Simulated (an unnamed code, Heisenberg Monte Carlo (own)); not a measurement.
# Re/1 ML Co on Re(0001), hcp site, 2 substrate layers: checking a spin model with pencil and paper

Task: from a short table of exchange couplings for Re/1 ML Co on Re(0001), hcp site, 2 substrate layers, derive the molecular field and what follows from it.

Program: the unnamed code. Level of theory: PBE; plane-wave spin-polarised DFT, collinear, PAW, exchange couplings from one run's states; PAW set soft_1. Results are calculated unless marked as measured.

In doubt: couplings from runs with rigid moments are approximate, which bears on exchange couplings and what follows from them.

**1. The starting structure**

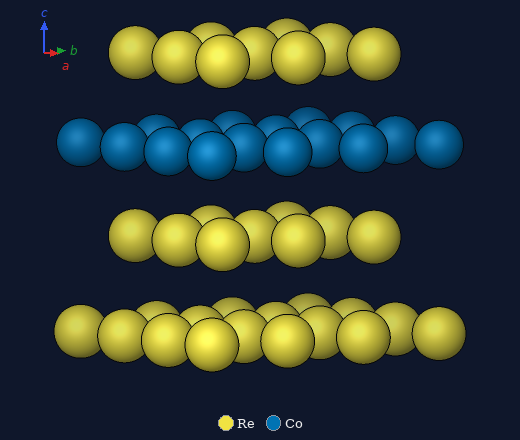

The starting structure, seen from the side, with the c axis up (rhenium yellow, cobalt blue). 3×3×1 cells are drawn. Some periodic images of atoms are drawn too.

The cell holds 4 atoms: 3 Re and 1 Co. Its edges and angles: a = 2.761 Å, b = 2.761 Å, c = 20.414 Å, α = 90.0°, β = 90.0°, γ = 120.0°. pseudomorphic film on a typed substrate lattice, hard-sphere layer spacings, unrelaxed, 14 A of vacuum. Vacuum lies along c.

**2. The couplings**

Input file input.yaml:

```yaml
crystal:
  lattice:
    - [2.7608, 0.0, 0.0]
    - [-1.3804, 2.390923, 0.0]
    - [0.0, 0.0, 20.413993]
  atoms:
    - { symbol: Re, position: [0.0, 0.0, 0.342902] }
    - { symbol: Re, position: [0.666667, 0.333333, 0.452097] }
    - { symbol: Co, position: [0.0, 0.0, 0.554597], spin: 0.9 }
    - { symbol: Re, position: [0.666667, 0.333333, 0.657098] }
magnetization:
  spin_polarized: true
kpoints:
  mp_grid: { grid: [18, 18, 1] }
  band_path:
    path:
      - [0.0, 0.0, 0.0]
      - [0.4999999949, 6.8e-09, 0.0]
      - [0.3333333299, 0.3333333436, 0.0]
      - [0.0, 0.0, 0.0]
    npoints: 11
hamiltonian:
  xc: pbe
  pseudopotentials: { kind: paw, paw: { folder: soft_1 } }
scf:
  occupations: { method: fermi_dirac, width: 0.1 }
  lower_state_search: "off"
output:
  write_bands: true
  eigenstates:
    nscf_kmesh: { grid: [28, 28, 1] }
    top_band: c62
    exchange_couplings: { magnetic: [{ species: Co }] }
checkpoint:
  read: ground.run
```

Launch:

```console
dft run input.yaml --threads 4 --pin off --max-ram 8192MiB --backend cpu --events-out ev --progress --plain --runs-dir out
```

Numbers of over 12 decimals in the logs are rounded to 6 here.

Log:

```text
[...]
k-point 0 ↑: bands = [... 27 lower, 5.1189, 5.1189, 5.3720, 5.3720, 5.7896, 5.7896, 6.0254, 7.0489, ... 3 higher]
  k-point 1 ↑: bands = [... 27 lower, 5.0721, 5.2120, 5.2875, 5.4653, 5.7192, 5.8479, 5.9743, 6.7457, ... 3 higher]
  k-point 2 ↑: bands = [... 27 lower, 5.0072, 5.1710, 5.4808, 5.5514, 5.7345, 5.8360, 6.0613, 6.2828, ... 3 higher]
  k-point 36 ↓: bands = [... 27 lower, 4.9294, 4.9297, 6.1392, 6.5244, 7.0845, 7.5958, 7.8481, 8.5950, ... 3 higher]
[key lines of the parts left out:]
SCF converged after 3 iterations
Magnetization: 0.9519 μB (31.4760 up, 30.5240 down)
Free energy (F): -37731.374972 eV
Fermi energy:    6.420669 eV
```

Run time: 12 min. Hardware: 4 threads of Arm Neoverse V1, shared host; peak memory 3.1 GiB.

This run about the ferromagnetic state, at constrained moments, gave the couplings below. The convention is E = −Σ J_ij e_i·e_j over ordered pairs of unit vectors, so every pair counts twice and J > 0 favours parallel moments. The Co atoms that carry the moments see the same couplings, so one of them stands for all; s is +1 for neighbours whose moment is parallel in this state and −1 for opposed ones.

| distance (Å) | neighbours z | s | J (meV) |
| --- | --- | --- | --- |
| 2.76 | 6 | +1 | 1.43 |
| 4.78 | 6 | +1 | 0.333 |
| 5.52 | 6 | +1 | 0.613 |
| 7.30 | 12 | +1 | 0.0812 |

Shells beyond 7.30 Å are left out: from this cut on the running sum stays, over the next shells, within 2.5 % of the sum out to 9.6 Å, so closeness to the program's value is partly built in; the exercise shows the formula.

**3. Mean-field temperature**

Replace the neighbours of one spin by their thermal mean, ⟨e_j⟩ = s_j m ẑ. Since each pair enters the energy twice, the spin feels E = −h e_z with h = 2 J₀ m and J₀ = Σ z s J. A classical unit vector in this field has m = L(h/k_BT), and the Langevin function starts as L(x) ≈ x/3. A solution with m ≠ 0 first appears where 2 J₀/(3 k_BT) = 1.

| distance (Å) | z × s × J | term (meV) | running J₀ (meV) | 2 J₀/3k_B (K) |
| --- | --- | --- | --- | --- |
| 2.76 | 6 × (+1) × (1.43) | 8.58 | 8.58 | 66.4 |
| 4.78 | 6 × (+1) × (0.333) | 2.00 | 10.6 | 81.8 |
| 5.52 | 6 × (+1) × (0.613) | 3.68 | 14.3 | 110 |
| 7.30 | 12 × (+1) × (0.0812) | 0.974 | 15.2 | 118 |

With k_B = 0.08617 meV/K: T = 2 × 15.23 / (3 × 0.08617) = 118 K. The program, summing all shells, gives 116 K.

**4. Spin waves**

A small precession e_i ∝ exp(iq·R_i) about the ferromagnet obeys ħω(q) = (2g/μ)[J(0) − J(q)], without damping, with g = 2, μ = 0.9552 the moment in Bohr magnetons that a rotation carries, and J(q) = Σ J cos(q·R). At the point K, q = (0.333, 0.333, 0.000) in fractions of the reciprocal vectors:

| distance (Å) | z | Σ cos(q·R) | (z − Σ cos) × J (meV) |
| --- | --- | --- | --- |
| 2.76 | 6 | -3.00 | 12.9 |
| 4.78 | 6 | 6.00 | 2.6e-7 |
| 5.52 | 6 | -3.00 | 5.52 |
| 7.30 | 12 | -6.00 | 1.46 |

The sum is 19.8 meV, so ħω = 4 × 19.85 / 0.9552 = 83.1 meV. The program's branch has 81.3 meV there.

**5. Results**

```yaml
j0_from_the_table: 15.2 meV
mean_field_temperature_by_hand: 118 K
mean_field_temperature_of_the_program: 116 K
magnon_at_k_by_hand_and_by_the_program: 83.1 and 81.3 meV
```

The table gives J₀ = 15.2 meV and a mean-field temperature of 118 K, 1.4 % from the program's value. Summed by distance, the neighbours at 2.76 Å support the order most, with 8.58 meV.

**Limits.** Isotropic couplings in fewer than three dimensions give no order above 0 K, so the mean-field number is a scale of the couplings and no transition. In sibling runs with other settings (the kind of rotation; 1 of 1 at rigid moments) this order has 133 K in mean field. This exercise is set only for crystals whose listed pairs give the program's mean-field value within 4 %, so that agreement is no test of the method. Temperatures are for classical spins of fixed length. The program's own search for lower states was off in the run that this rests on.

[Logs and program files are shortened in this print: banners, set-up blocks, solver, clock and traceback lines can be left out without a mark of their own.]

[Logs are printed without paths, hosts, clocks, repeated set-up lines and the standing remarks that a program may print on its own settings, such as how far it seeks lower states.]

[Hosts, paths, dates, database ids (printed as entryN), source tags and the programs' standing remarks are cut or masked in the printed files.]

[Where a cell is said to come from a database of computed structures, the database is the Materials Project.]
